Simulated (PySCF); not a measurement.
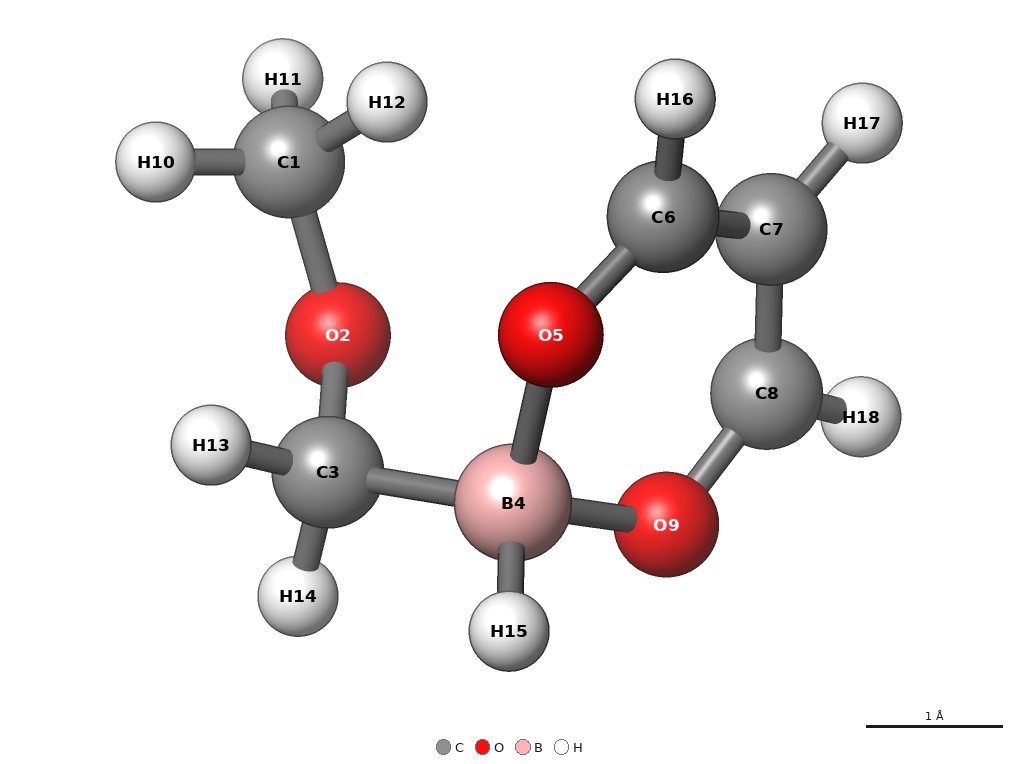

Numbered structure. Geometry: an end point of a reaction path computed with GFN2-xTB.

Give the bond lengths. Leave out bonds to hydrogen.

```json
{"bond": "C1–O2", "length (Å)": "1.397", "order": "single"}
{"bond": "O2–C3", "length (Å)": "1.438", "order": "single"}
{"bond": "C3–B4", "length (Å)": "1.641", "order": "single"}
{"bond": "B4–O5", "length (Å)": "1.555", "order": "single"}
{"bond": "B4–O9", "length (Å)": "1.526", "order": "single"}
{"bond": "O5–C6", "length (Å)": "1.265", "order": "single"}
{"bond": "C6–C7", "length (Å)": "1.386", "order": "delocalised"}
{"bond": "C7–C8", "length (Å)": "1.395", "order": "delocalised"}
{"bond": "C8–O9", "length (Å)": "1.258", "order": "double"}
```

Cost: the PBE0/pcSseg-1 NMR shielding run behind this (18 atoms in its input) took 78 s (wall time) on one thread (processor not recorded).
